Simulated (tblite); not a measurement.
C4H9FOSi: geometry relaxation

- system: C4H9FOSi
- method: GFN2-xTB geometry optimisation, gas phase (tblite 0.8.0)

It belongs to a series of runs on one base structure; here: H on C replaced by CH2F.

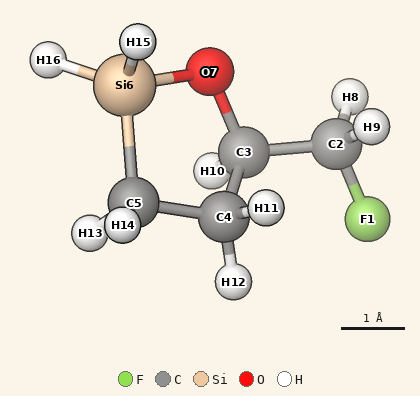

*The starting structure (ball-and-stick view, seen at a tilt; atoms are numbered from 1 in the order of the input).*

Bond lengths as drawn: C–C 1.51 to 1.54 Å, C–F 1.37 Å, C–H 1.08 to 1.10 Å, C–O 1.46 Å, C–Si 1.89 Å, H–Si 1.47 to 1.49 Å and O–Si 1.69 Å.

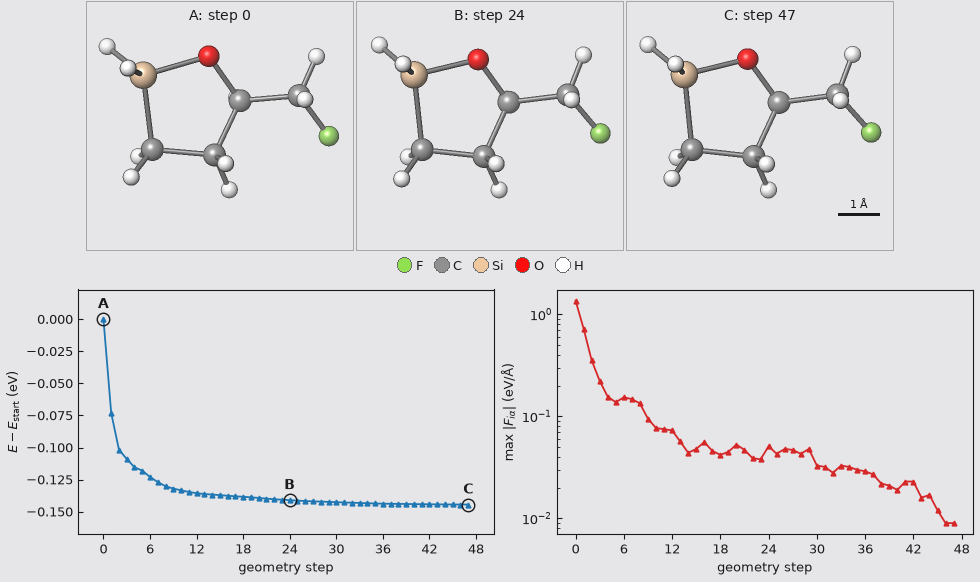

*Frames of the relaxation (ball-and-stick view, seen at a tilt) above the curves, on which the letters mark them (steps are counted from 0).*

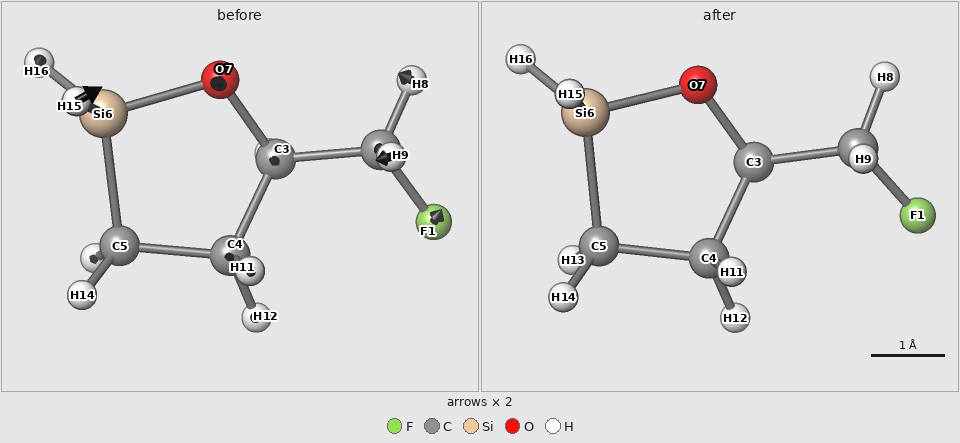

*Before (left) and after (right) the relaxation, at one scale (ball-and-stick view, seen at a tilt). The black arrows give the displacements, magnified 2 times.*

H15 moves most after the best rigid fit: 0.21 Å. Largest moves by element: H 0.21 Å, O 0.14 Å, F 0.12 Å, C 0.07 Å, Si 0.04 Å. Distances before and after: Si6–O7 1.692 → 1.639 Å, C3–O7 1.458 → 1.408 Å, Si6–H15 1.490 → 1.458 Å, C2–C3 1.506 → 1.527 Å. Among the angles that change: C3–O7–Si6 110.4° → 114.8°, H8–C2–H9 107.0° → 110.1°, C5–Si6–H15 111.7° → 114.7°. Over 47 geometry steps the energy falls by 0.144 eV. The largest force component goes from 1.4 to 0.009 eV/Å. (Atoms are counted from 1 in the order of the input.)

The input and output of the run follow.

Input file:
```
{"job": {"kind": "relax", "xc": "GFN2-xTB", "basis": "xTB"}, "charge": 0, "multiplicity": 1}
F      2.770000    -1.055400     0.124900
C      2.157300     0.171700     0.085300
C      0.745900     0.018200    -0.418400
C     -0.121900    -0.870100     0.492200
C     -1.593300    -0.641300     0.126700
Si    -1.563800     1.188300    -0.347600
O      0.113200     1.328200    -0.520200
H      2.754800     0.828600    -0.550900
H      2.191200     0.590400     1.104200
H      0.763700    -0.418600    -1.424300
H      0.025400    -0.587300     1.548000
H      0.150100    -1.937200     0.415300
H     -1.867300    -1.242500    -0.742300
H     -2.267200    -0.869500     0.941600
H     -2.019800     2.055900     0.774800
H     -2.246000     1.449500    -1.620900
```

The first line tells a small driver script what to run in tblite; the rest is the geometry in Å.

Launched with:
```bash
OMP_NUM_THREADS=1 python <driver script> task.json out
```

The program's output:
```
step      E/eV     max force
  0    -645.70444    1.557
  1    -645.77764    0.884
  2    -645.80621    0.381
  3    -645.81337    0.253
  4    -645.81989    0.188
  5    -645.82244    0.169
  6    -645.82744    0.191
  7    -645.83137    0.170
  8    -645.83465    0.140
  9    -645.83645    0.106
 10    -645.83781    0.086
 11    -645.83905    0.078
 12    -645.84007    0.074
 13    -645.84069    0.062
 14    -645.84111    0.056
 15    -645.84156    0.053
 16    -645.84204    0.056
 17    -645.84247    0.061
 18    -645.84284    0.059
 19    -645.84324    0.052
 20    -645.84375    0.053
 21    -645.84430    0.055
 22    -645.84476    0.047
 23    -645.84514    0.046
 24    -645.84549    0.054
 25    -645.84585    0.052
 26    -645.84616    0.057
 27    -645.84640    0.051
 28    -645.84660    0.045
 29    -645.84683    0.049
 30    -645.84706    0.039
 31    -645.84728    0.043
 32    -645.84747    0.040
 33    -645.84765    0.038
 34    -645.84786    0.040
 35    -645.84807    0.033
 36    -645.84822    0.029
 37    -645.84831    0.027
 38    -645.84839    0.025
 39    -645.84846    0.023
 40    -645.84855    0.021
 41    -645.84862    0.023
 42    -645.84869    0.023
 43    -645.84875    0.019
 44    -645.84881    0.019
 45    -645.84885    0.016
 46    -645.84888    0.011
 47    -645.84890    0.010
```

Trajectory as extended XYZ (Å, eV, eV/Å), 7 of the 48 frames kept, from step=0 to step=47:
```
16
Properties=species:S:1:pos:R:3:forces:R:3 step=0 energy=-645.70444
F     2.7700   -1.0554    0.1249    0.0250   0.0510  -0.0320
C     2.1573    0.1717    0.0853    0.3690   0.3650   0.4570
C     0.7459    0.0182   -0.4184   -1.1400   0.5880   0.0130
C    -0.1219   -0.8701    0.4922   -0.0980  -0.4310   0.3890
C    -1.5933   -0.6413    0.1267    0.3620   0.1660  -0.3230
Si   -1.5638    1.1883   -0.3476    0.6770   0.8470   0.1190
O     0.1132    1.3282   -0.5202   -0.6950  -1.3670   0.2720
H     2.7548    0.8286   -0.5509    0.0120  -0.0660  -0.2130
H     2.1912    0.5904    1.1042   -0.1420  -0.1850  -0.0900
H     0.7637   -0.4186   -1.4243    0.0430   0.0390  -0.0140
H     0.0254   -0.5873    1.5480    0.0740   0.0870  -0.3620
H     0.1501   -1.9372    0.4153    0.0740   0.4250  -0.1390
H    -1.8673   -1.2425   -0.7423   -0.0130  -0.1060   0.1680
H    -2.2672   -0.8695    0.9416    0.0190  -0.2090   0.0630
H    -2.0198    2.0559    0.7748    0.2700  -0.2310  -0.4420
H    -2.2460    1.4495   -1.6209    0.1620   0.0280   0.1340
16
Properties=species:S:1:pos:R:3:forces:R:3 step=8 energy=-645.83465
F     2.7635   -1.0290    0.1215    0.0450  -0.0580   0.0360
C     2.1384    0.1921    0.0998    0.0060  -0.0410  -0.0340
C     0.7107    0.0123   -0.4073   -0.0360   0.0130  -0.0380
C    -0.1297   -0.8871    0.5004    0.0160   0.0060  -0.0270
C    -1.5895   -0.6451    0.1239   -0.0010  -0.0170   0.0160
Si   -1.5562    1.1993   -0.3395    0.0410   0.1340   0.0080
O     0.0797    1.2690   -0.4941   -0.0510  -0.0040  -0.0350
H     2.7182    0.8255   -0.5770   -0.0260   0.1080   0.0570
H     2.1590    0.5835    1.1220   -0.0170   0.0420  -0.0560
H     0.7630   -0.4273   -1.4136   -0.0160   0.0160  -0.0100
H     0.0408   -0.5651    1.5306   -0.0210  -0.1000   0.0020
H     0.1767   -1.9265    0.3867   -0.0110  -0.0090   0.0810
H    -1.8665   -1.2604   -0.7306   -0.0040  -0.0410  -0.0190
H    -2.2552   -0.9052    0.9401   -0.0290  -0.0510   0.0410
H    -1.9581    2.0903    0.7450    0.0630   0.0000  -0.0500
H    -2.2024    1.4827   -1.6192    0.0410   0.0030   0.0290
16
Properties=species:S:1:pos:R:3:forces:R:3 step=16 energy=-645.84204
F     2.7739   -1.0157    0.1261    0.0510  -0.0080   0.0030
C     2.1305    0.1953    0.0958    0.0110  -0.0080   0.0010
C     0.7062    0.0019   -0.4137   -0.0010   0.0120  -0.0070
C    -0.1326   -0.8958    0.4995    0.0280  -0.0010  -0.0150
C    -1.5934   -0.6505    0.1277    0.0070  -0.0060   0.0070
Si   -1.5508    1.2005   -0.3341   -0.0010   0.0560  -0.0040
O     0.0811    1.2596   -0.5026   -0.0330   0.0070   0.0000
H     2.7011    0.8515   -0.5673   -0.0100   0.0160  -0.0060
H     2.1373    0.5932    1.1148   -0.0250   0.0110   0.0090
H     0.7530   -0.4314   -1.4232    0.0160  -0.0380   0.0310
H     0.0376   -0.5863    1.5332    0.0050   0.0040  -0.0100
H     0.1739   -1.9360    0.3970   -0.0240  -0.0290  -0.0130
H    -1.8691   -1.2662   -0.7281   -0.0090   0.0070  -0.0310
H    -2.2551   -0.9256    0.9436   -0.0250   0.0180   0.0260
H    -1.9195    2.1186    0.7376    0.0200  -0.0240  -0.0140
H    -2.1817    1.4961   -1.6178   -0.0080  -0.0180   0.0240
16
Properties=species:S:1:pos:R:3:forces:R:3 step=24 energy=-645.84549
F     2.8137   -0.9855    0.1316   -0.0100  -0.0080   0.0060
C     2.1289    0.2021    0.0973   -0.0100   0.0040   0.0150
C     0.7093   -0.0166   -0.4170    0.0000   0.0040  -0.0250
C    -0.1380   -0.9077    0.4952    0.0360   0.0030   0.0030
C    -1.5978   -0.6452    0.1299    0.0160  -0.0080   0.0080
Si   -1.5429    1.2036   -0.3305    0.0140   0.0510  -0.0120
O     0.0866    1.2424   -0.5175   -0.0140   0.0010  -0.0350
H     2.6838    0.8782   -0.5602   -0.0290   0.0030  -0.0030
H     2.1092    0.6019    1.1149    0.0260   0.0030   0.0360
H     0.7619   -0.4629   -1.4191    0.0200  -0.0040  -0.0280
H     0.0416   -0.6032    1.5278   -0.0100  -0.0040   0.0290
H     0.1495   -1.9530    0.3880    0.0050  -0.0130  -0.0100
H    -1.8791   -1.2493   -0.7325   -0.0230  -0.0180  -0.0010
H    -2.2604   -0.9165    0.9463   -0.0200  -0.0030   0.0110
H    -1.8840    2.1302    0.7419    0.0060  -0.0160  -0.0070
H    -2.1899    1.4904   -1.6074   -0.0080   0.0060   0.0150
16
Properties=species:S:1:pos:R:3:forces:R:3 step=31 energy=-645.84728
F     2.8282   -0.9685    0.1372   -0.0130   0.0100  -0.0070
C     2.1251    0.2087    0.1059   -0.0140   0.0040  -0.0080
C     0.7125   -0.0265   -0.4215   -0.0080  -0.0060  -0.0060
C    -0.1395   -0.9147    0.4909   -0.0010   0.0100   0.0010
C    -1.5999   -0.6410    0.1324    0.0060  -0.0260   0.0020
Si   -1.5361    1.2067   -0.3324    0.0040  -0.0050  -0.0030
O     0.0883    1.2297   -0.5513   -0.0010  -0.0190   0.0060
H     2.6613    0.8962   -0.5549    0.0320  -0.0010   0.0280
H     2.1034    0.6043    1.1263   -0.0060  -0.0010  -0.0130
H     0.7828   -0.4819   -1.4191    0.0170  -0.0120   0.0010
H     0.0424   -0.6177    1.5262    0.0020  -0.0050  -0.0020
H     0.1414   -1.9626    0.3774   -0.0070   0.0310  -0.0020
H    -1.8921   -1.2442   -0.7273   -0.0060  -0.0120  -0.0100
H    -2.2641   -0.9075    0.9497    0.0090   0.0070   0.0200
H    -1.8587    2.1325    0.7452    0.0050   0.0030   0.0130
H    -2.2026    1.4955   -1.5962   -0.0190   0.0210  -0.0190
16
Properties=species:S:1:pos:R:3:forces:R:3 step=39 energy=-645.84846
F     2.8307   -0.9586    0.1378    0.0000   0.0070   0.0120
C     2.1216    0.2152    0.1110   -0.0100  -0.0030  -0.0020
C     0.7147   -0.0318   -0.4284   -0.0030  -0.0030   0.0000
C    -0.1406   -0.9166    0.4860    0.0060   0.0030  -0.0070
C    -1.6026   -0.6406    0.1336    0.0140  -0.0160   0.0070
Si   -1.5373    1.2058   -0.3378    0.0190  -0.0040   0.0020
O     0.0839    1.2178   -0.5806    0.0110  -0.0070  -0.0090
H     2.6627    0.9103   -0.5383   -0.0010  -0.0050   0.0060
H     2.0913    0.6049    1.1334   -0.0110  -0.0130  -0.0040
H     0.8042   -0.5011   -1.4186   -0.0120   0.0140   0.0020
H     0.0442   -0.6253    1.5227    0.0050   0.0070  -0.0210
H     0.1365   -1.9646    0.3683   -0.0050   0.0130   0.0050
H    -1.9035   -1.2489   -0.7198   -0.0010   0.0000   0.0020
H    -2.2593   -0.8992    0.9597   -0.0020   0.0030   0.0040
H    -1.8358    2.1298    0.7497   -0.0040  -0.0010   0.0060
H    -2.2183    1.5119   -1.5903   -0.0060   0.0010  -0.0030
16
Properties=species:S:1:pos:R:3:forces:R:3 step=47 energy=-645.84890
F     2.8330   -0.9544    0.1451   -0.0050  -0.0040   0.0000
C     2.1179    0.2154    0.1135   -0.0010   0.0000  -0.0010
C     0.7156   -0.0348   -0.4359    0.0000  -0.0010  -0.0010
C    -0.1395   -0.9163    0.4812    0.0050  -0.0010  -0.0030
C    -1.6023   -0.6405    0.1347    0.0090  -0.0020   0.0030
Si   -1.5343    1.2052   -0.3396   -0.0010   0.0000   0.0030
O     0.0847    1.2136   -0.5961   -0.0020  -0.0050   0.0020
H     2.6621    0.9148   -0.5280   -0.0010   0.0000   0.0000
H     2.0756    0.6002    1.1373   -0.0040   0.0040  -0.0030
H     0.8078   -0.5058   -1.4246    0.0060   0.0010   0.0000
H     0.0503   -0.6209    1.5155   -0.0040  -0.0020  -0.0050
H     0.1359   -1.9647    0.3663    0.0010   0.0020   0.0040
H    -1.9083   -1.2517   -0.7149   -0.0020   0.0060   0.0040
H    -2.2549   -0.8946    0.9657    0.0000   0.0020  -0.0050
H    -1.8263    2.1254    0.7532    0.0000   0.0030   0.0070
H    -2.2249    1.5181   -1.5850   -0.0010  -0.0030  -0.0050
```

Key numbers:

| quantity | value |
| --- | --- |
| outcome | converged |
| total energy | −645.8489 eV |
| hardware | 1 CPU thread, shared host |
| wall time | 0.83 s |
| peak memory | 0.18 GiB |

Hardware used: one thread of Intel Xeon at 2.5 GHz. The machine was shared with other jobs.
